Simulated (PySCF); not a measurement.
# Run report: C5H5P, spin–spin coupling calculation

System: C5H5P (phosphorin), SMILES c1ccpcc1.
Method: B97-2/IGLO-II indirect spin-spin coupling, non-relativistic, IEF-PCM benzene (PySCF 2.14.0).

The geometry comes from this level: GFN2-xTB. It belongs to a series of runs on one base structure; here: solvent benzene; B97-2/IGLO-II. Figures and captions count atoms from 1; the log counts them from 0 in places.

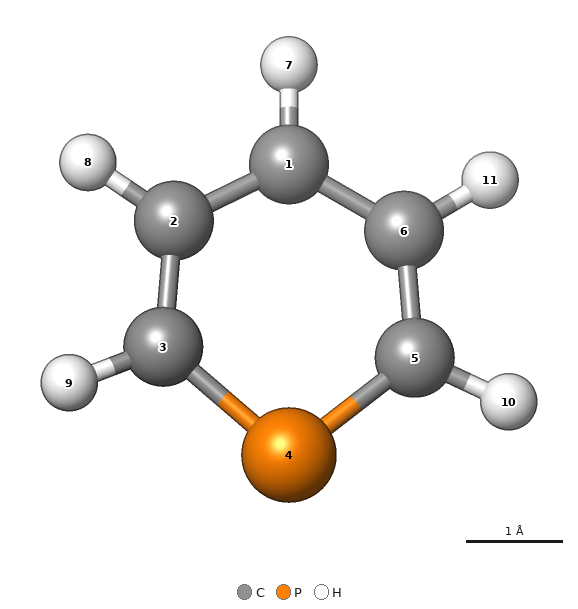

Fig. 1: The structure as given in the input (ball-and-stick view, seen at a tilt; atoms are numbered from 1 in the order of the input).

The input
```
{"job": {"kind": "j", "xc": "B97-2", "basis": "IGLO-II", "solvent": "benzene"}, "charge": 0, "multiplicity": 1}
C     -0.040792     1.143265    -0.059314
C     -1.231235     0.433938    -0.023260
C     -1.293785    -0.941906     0.043021
P      0.073302    -2.008064     0.093889
C      1.359496    -0.846078     0.039498
C      1.197716     0.521519    -0.028027
H     -0.079867     2.221954    -0.112895
H     -2.160058     0.990769    -0.048530
H     -2.269668    -1.412032     0.066520
H      2.366645    -1.244522     0.061094
H      2.083670     1.143828    -0.057960
```

The first line tells a small driver script what to run in PySCF; the rest is the geometry in Å.

Launch command:
```bash
OMP_NUM_THREADS=1 python <driver script> task.json out
```

Output
```
coarse grid: 10160 points
cycle   1  E = -534.8254848596  dE =  8.914e-01  |g| = 3.498e-01  |ddm| = 3.038e+00
cycle   2  E = -534.8060643086  dE =  1.942e-02  |g| = 4.247e-01  |ddm| = 6.417e-01
cycle   3  E = -534.8541909511  dE = -4.813e-02  |g| = 6.204e-02  |ddm| = 3.958e-01
cycle   4  E = -534.8552482512  dE = -1.057e-03  |g| = 2.827e-02  |ddm| = 1.068e-01
cycle   5  E = -534.8554788606  dE = -2.306e-04  |g| = 7.751e-03  |ddm| = 3.657e-02
cycle   6  E = -534.8554917360  dE = -1.288e-05  |g| = 3.193e-03  |ddm| = 7.170e-03
cycle   7  E = -534.8554942911  dE = -2.555e-06  |g| = 2.082e-04  |ddm| = 2.352e-03
final grid: 94832 points
cycle   8  E = -534.8567640617  dE = -8.878e-05  |g| = 1.960e-03  |ddm| = 2.371e-02
cycle   9  E = -534.8567640457  dE =  1.597e-08  |g| = 1.242e-03  |ddm| = 2.143e-03
cycle  10  E = -534.8567641916  dE = -1.459e-07  |g| = 1.012e-03  |ddm| = 1.895e-03
cycle  11  E = -534.8567644846  dE = -2.931e-07  |g| = 1.475e-04  |ddm| = 8.334e-04
cycle  12  E = -534.8567644895  dE = -4.887e-09  |g| = 6.129e-05  |ddm| = 1.635e-04
cycle  13  E = -534.8567644904  dE = -9.097e-10  |g| = 1.811e-05  |ddm| = 5.358e-05
```

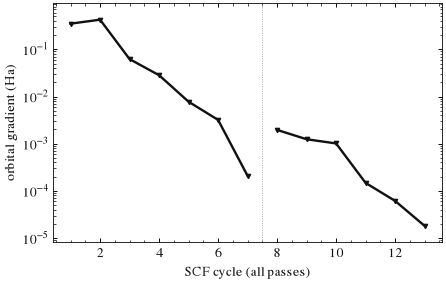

Fig. 2: Convergence of the self-consistent field: orbital gradient against the SCF cycle. The dotted line marks the change from a coarse to the final integration grid. The first 7 cycles use a coarse grid, the final grid takes over at cycle 8, and the field converges after 13 cycles in all.

```
converged SCF energy = -534.8567644904

Indirect spin-spin couplings (Hz)
  i      j    bonds     total        FC       PSO       DSO        SD
  0 C    1 C    1     64.398    70.589    -6.420     0.229         -
  0 C    2 C    2     -1.527    -1.832     0.317    -0.012         -
  0 C    3 P    3     27.338    15.382     2.012    -0.040     9.984
  0 C    4 C    2     -1.517    -1.822     0.317    -0.012         -
  0 C    5 C    1     64.418    70.609    -6.421     0.229         -
  0 C    6 H    1    146.772   145.939    -0.058     0.891         -
  0 C    7 H    2      0.244     1.428    -0.872    -0.311         -
  0 C    8 H    3      8.028     8.152     0.360    -0.483         -
  0 C    9 H    3      8.034     8.157     0.360    -0.483         -
  0 C   10 H    2      0.239     1.423    -0.873    -0.311         -
  1 C    2 C    1     59.980    66.476    -6.731     0.235         -
  1 C    3 P    2    -16.490   -14.017     1.088    -0.052    -3.509
  1 C    4 C    3     12.978    12.314     0.656     0.007         -
  1 C    5 C    2     -2.504    -2.777     0.288    -0.015         -
  1 C    6 H    2     -0.001     1.205    -0.887    -0.319         -
  1 C    7 H    1    143.974   143.197    -0.127     0.904         -
  1 C    8 H    2     -2.721    -1.442    -0.986    -0.292         -
  1 C    9 H    4     -1.828    -1.817     0.408    -0.419         -
  1 C   10 H    3      7.351     7.440     0.400    -0.490         -
  2 C    3 P    1    -52.717   -19.604   -38.736     0.205     5.418
  2 C    4 C    2     -4.410    -4.003    -0.415     0.008         -
  2 C    5 C    3     12.972    12.308     0.657     0.007         -
  2 C    6 H    3      8.382     8.485     0.376    -0.478         -
  2 C    7 H    2     -0.558     0.669    -0.924    -0.304         -
  2 C    8 H    1    144.933   144.285    -0.289     0.937         -
  2 C    9 H    3      8.495     8.841     0.153    -0.500         -
  2 C   10 H    4     -1.533    -1.528     0.397    -0.402         -
  3 P    4 C    1    -52.683   -19.567   -38.738     0.205     5.416
  3 P    5 C    2    -16.491   -14.019     1.090    -0.052    -3.510
  3 P    6 H    4     -4.500    -3.981     0.541    -0.639    -0.421
  3 P    7 H    3      8.522     8.837     0.565    -0.691    -0.189
  3 P    8 H    2     34.930    43.448    -7.624    -0.392    -0.501
  3 P    9 H    2     34.943    43.463    -7.627    -0.392    -0.501
  3 P   10 H    3      8.528     8.843     0.565    -0.691    -0.189
  4 C    5 C    1     59.998    66.493    -6.730     0.235         -
  4 C    6 H    3      8.385     8.487     0.376    -0.478         -
  4 C    7 H    4     -1.527    -1.522     0.397    -0.402         -
  4 C    8 H    3      8.489     8.835     0.153    -0.500         -
  4 C    9 H    1    144.901   144.254    -0.289     0.937         -
  4 C   10 H    2     -0.553     0.675    -0.923    -0.304         -
  5 C    6 H    2      0.005     1.211    -0.887    -0.320         -
  5 C    7 H    3      7.349     7.438     0.400    -0.489         -
  5 C    8 H    4     -1.830    -1.819     0.408    -0.419         -
  5 C    9 H    2     -2.722    -1.444    -0.986    -0.292         -
  5 C   10 H    1    143.964   143.187    -0.127     0.904         -
  6 H    7 H    3      7.694     7.929     0.034    -0.270         -
  6 H   10 H    3      7.695     7.930     0.034    -0.270         -
  7 H    8 H    3      9.280     9.514    -0.048    -0.186         -
  7 H    9 H    5      0.783     0.992     1.597    -1.806         -
  7 H   10 H    4      0.184     0.345     1.638    -1.799         -
  8 H    9 H    4      1.296     1.697     1.658    -2.060         -
  8 H   10 H    5      0.781     0.990     1.597    -1.806         -
  9 H   10 H    3      9.284     9.518    -0.048    -0.187         -
```

Key numbers

| quantity | value |
| --- | --- |
| outcome | converged |
| total energy | −534.856764 hartree |
| HOMO | −6.85 eV |
| LUMO | −1.40 eV |
| dipole moment | 1.84 D |
| hardware | 1 CPU thread, shared host |
| wall time | 17 s |
| peak memory | 0.8 GiB |

Settings chosen away from the usual ones: solvent benzene; B97-2/IGLO-II.

Hardware: one thread of Arm Neoverse V2. The machine was shared with other jobs.
